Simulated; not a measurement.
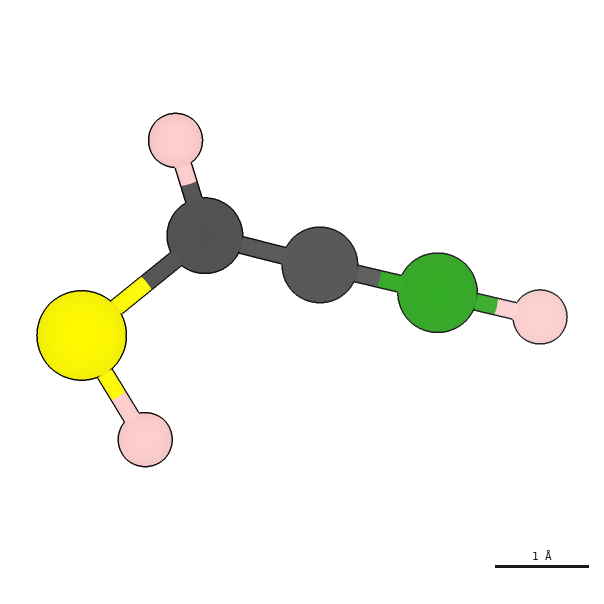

The picture shows a molecular structure as a ball-and-stick model. Colours: boron green, carbon dark grey, sulfur yellow, hydrogen pink.

What does the picture show?

The molecule is C2H3BS. The point group is Cs. All atoms lie on one plane. Coordination: 1 B linear; 1 C linear; 1 C trigonal planar; 1 S bent.

The parts below concern this one geometry. Atoms keep their numbers from picture to picture. The geometry was computed by an optimisation with PBE0-D4/def2-TZVP. No frequency run is at hand to confirm it as a minimum.

## Shape

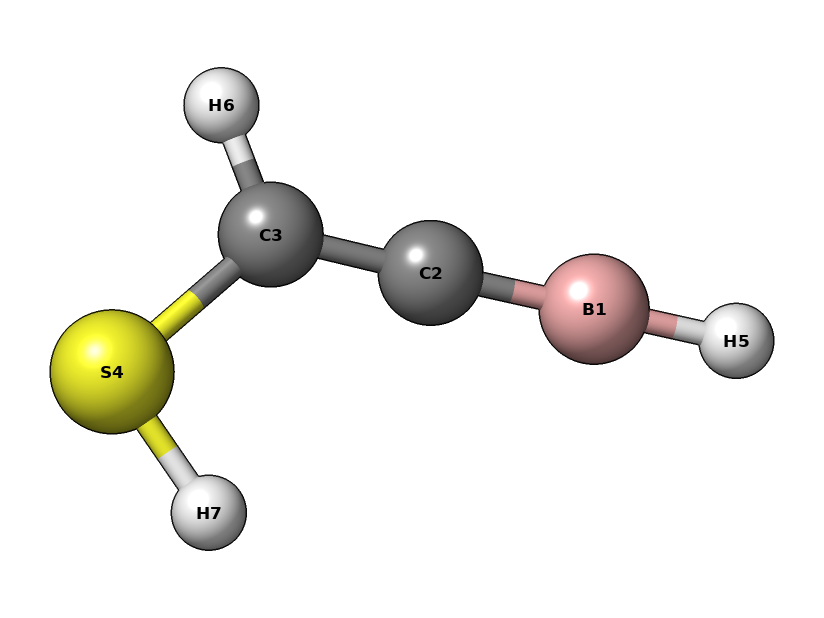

The atoms are numbered. No frequency run is at hand to confirm it as a minimum.

Estimate the angles C2–B1–H5, B1–C2–C3, C2–C3–S4, C2–C3–H6, S4–C3–H6, C3–S4–H7.

```
   angle  degrees
C2–B1–H5    180.0
B1–C2–C3    179.0
C2–C3–S4    127.3
C2–C3–H6    122.3
S4–C3–H6    110.4
C3–S4–H7     96.2
```

## Dipole moment

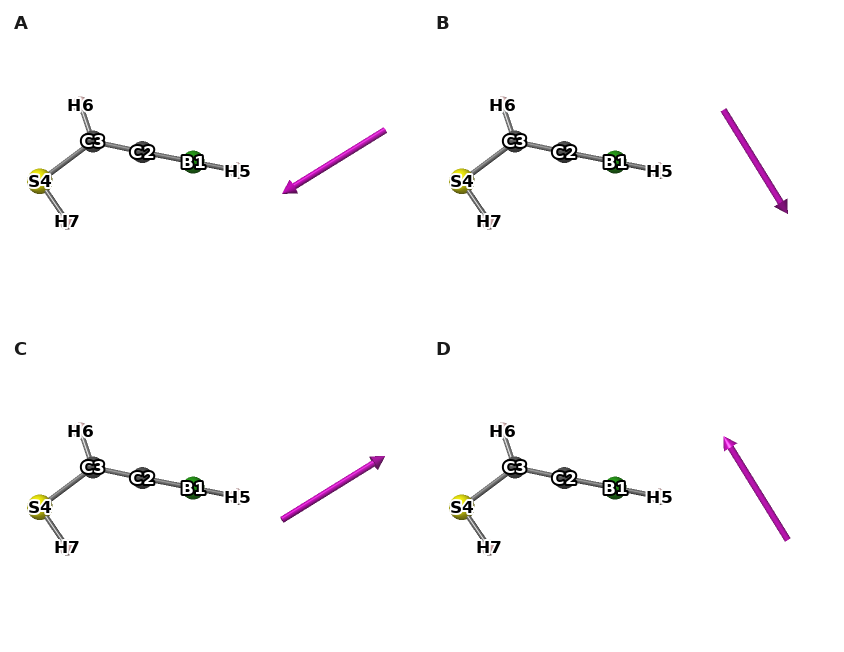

The same molecule four times, each with an arrow. No frequency run is at hand to confirm it as a minimum. Properties computed with RKS PBE0-D4/def2-TZVP.

**Which arrow points along the dipole moment, from the negative to the positive end?**

A. The dipole moment is 0.69 D; it points from the side of H5 to the side of S4, H7 (the outermost atoms at the two ends).

## Electronic properties

No frequency run is at hand to confirm it as a minimum. Properties computed with RKS PBE0-D4/def2-TZVPP.

**Estimate the HOMO energy (Kohn–Sham orbital).**

−6.39 eV.

**Give the dispersion correction at this level.**

−11.6 kJ/mol.

**What is the HOMO–LUMO gap?**

3.94 eV.

## Charges

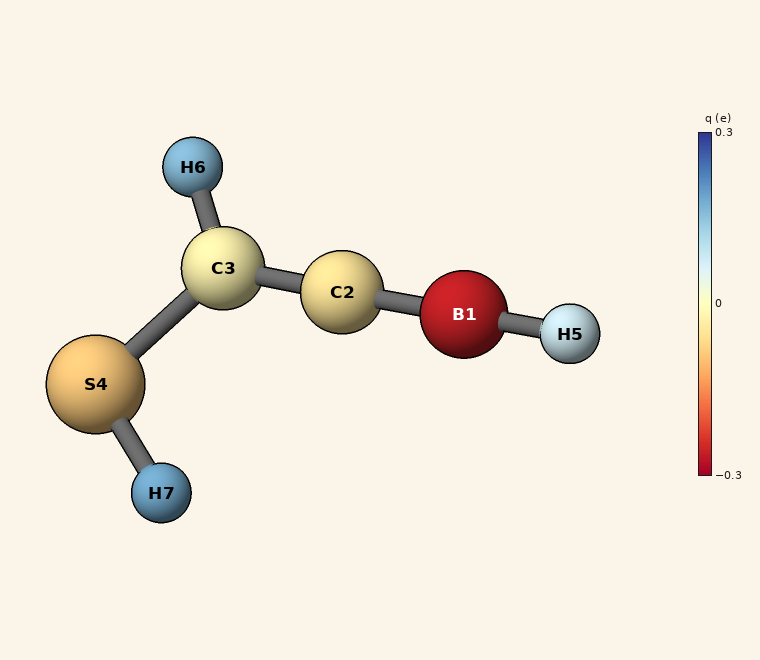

Atoms are coloured by their Mulliken charges. No frequency run is at hand to confirm it as a minimum. Level of theory: RKS PBE0-D4/def2-TZVP.

Give the Mulliken charges atom by atom.

| atom | value (e) |
| --- | --- |
| B1 | −0.26 |
| C2 | −0.05 |
| C3 | −0.02 |
| S4 | −0.08 |
| H5 | 0.08 |
| H6 | 0.16 |
| H7 | 0.18 |

Mulliken values depend strongly on the basis set and can even reverse the polarity of a bond.

Wall times with 7 atoms in the input: PBE0-D4/def2-TZVPP, 2.1 s; PBE0-D4/def2-TZVP, 17 s. They ran on 2 threads of Arm Neoverse V2. Launch command: `dft run in.yaml --threads 2 --pin off --events-out ev --progress --plain --max-ram 4352MiB`. Each time covers all that its run computed. The hosts were shared, and the program was a development build.
